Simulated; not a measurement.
**What do other settings change for generalised stacking fault on (110) of a LiCl-LiBr solid solution (56 atoms)?**

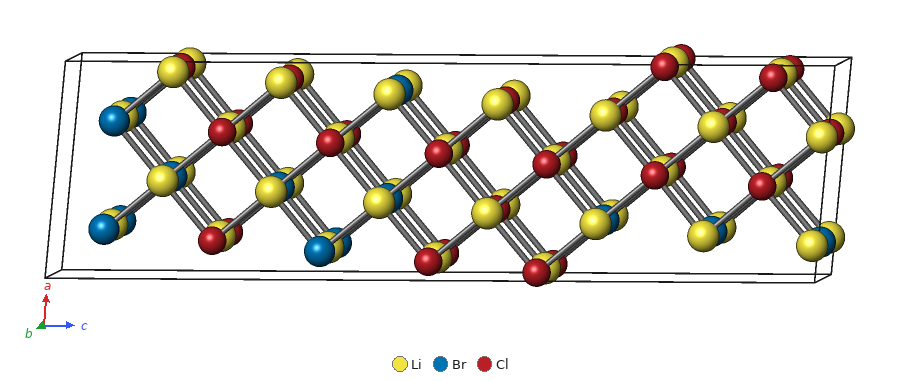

The cell (lithium yellow, bromine blue, chlorine red). Some periodic images of atoms are drawn too.

The cell holds 56 atoms: 28 Li, 10 Br and 18 Cl. Its edges and angles: a = 7.448 Å, b = 5.266 Å, c = 26.384 Å, α = 90.0°, β = 84.6°, γ = 90.0°. It derives from LiCl and LiBr. Rock-salt LiCl lattice (a = 5.2663 Å, the value set for the mixture), cell with z along [110], 2 x 1 x 7 periods; the third cell vector is tilted by 0.667 of 1/2[1-10] and lengthened by 0.2 Å, so the cell holds one fault; displaced by a Gaussian of 0.01 Å; 10 of 28 Cl sites given to Br at random (lattice constant by Vegard's rule between LiCl and LiBr).

Geometry: as built.

Reference run: Kohn-Sham DFT, PBE, PAW (set soft_2), plane waves, cutoff 420 eV, k-mesh 2×3×1, gaussian smearing of 0.025 eV.

- r.m.s. force component: 0.3361 eV/Å
- pressure: 1.071 GPa
- gap (highest filled to lowest empty level): 5.398 eV
- SCF cycles: 8
- time: 50 s on 4 threads of Arm Neoverse V2, shared host

Variants, in no order:
A. functional LDA
B. cutoff 300 eV
C. cutoff 200 eV
D. support functions medium

**Question.** Rank the variants by how far their forces lie from the reference's, least first.

D, B, C, A.

| variant | Δ force, r.m.s. (meV/Å) | share of r.m.s. force (%) |
| --- | --- | --- |
| D. support functions medium | 0.103 | 0.0306 |
| B. cutoff 300 eV | 0.479 | 0.143 |
| C. cutoff 200 eV | 10.3 | 3.08 |
| A. functional LDA | 21.2 | 6.32 |

The cell is under 6 Å thick along one periodic direction, so every atom has periodic images of itself close by, which move with it and show among its neighbours and in g(r).

[Hosts, paths, dates, database ids (printed as entryN), source tags and the programs' standing remarks are cut or masked in the printed files.]
